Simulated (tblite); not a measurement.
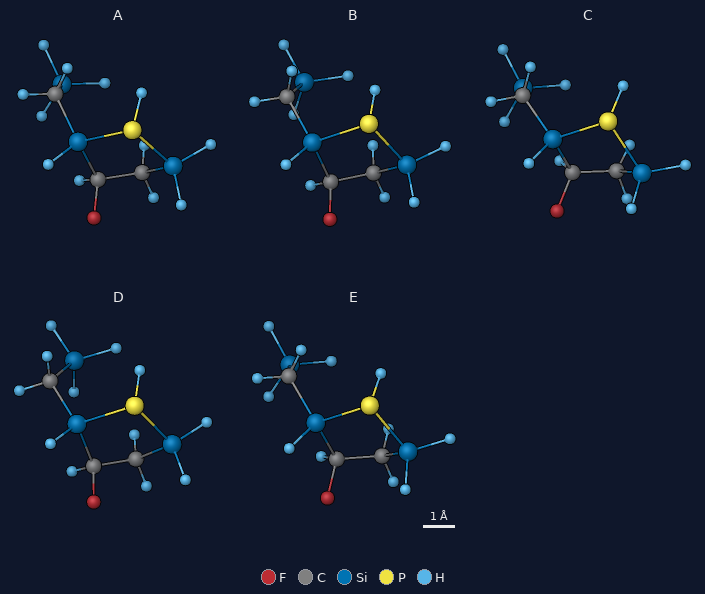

5 geometries from one relaxation of C₃H₁₂FPSi₃, in shuffled order. Style: ball-and-stick. Shown from a free direction.

Method: GFN2-xTB geometry optimisation, gas phase in tblite 0.8.0. 

Order the frames from highest to lowest energy.

C, E, A, B, D. They are steps 0, 55, 105, 132, 171, at +79.7 kJ/mol, +7.22 kJ/mol, +4.87 kJ/mol, +3.21 kJ/mol relative to the last. The energy falls by 79.7 kJ/mol in 171 geometry steps. The atom that moves furthest after the best rigid fit is an H atom (1.37 Å). By element the largest moves are H 1.37 Å, F 0.95 Å, Si 0.78 Å, C 0.55 Å, P 0.17 Å. Some distances before and after: C–Si 1.824 → 1.938 Å, H–P 1.458 → 1.383 Å, C–Si 1.843 → 1.905 Å, C–Si 1.865 → 1.918 Å. Bond angles that change, for instance: C–C–H 117.7° → 108.1°, Si–P–H 104.9° → 95.6°, C–Si–P 95.8° → 104.6°. Among other motions, torsion angles change about C–Si by about 30°, C–Si by about 30°, P–Si by about 20°.

Run time: the GFN2-xTB geometry optimisation behind this (20 atoms in its input) took 3.4 s on one thread of Arm Neoverse N1, with a peak memory of 0.18 GiB. The host was shared, so the time is rough.
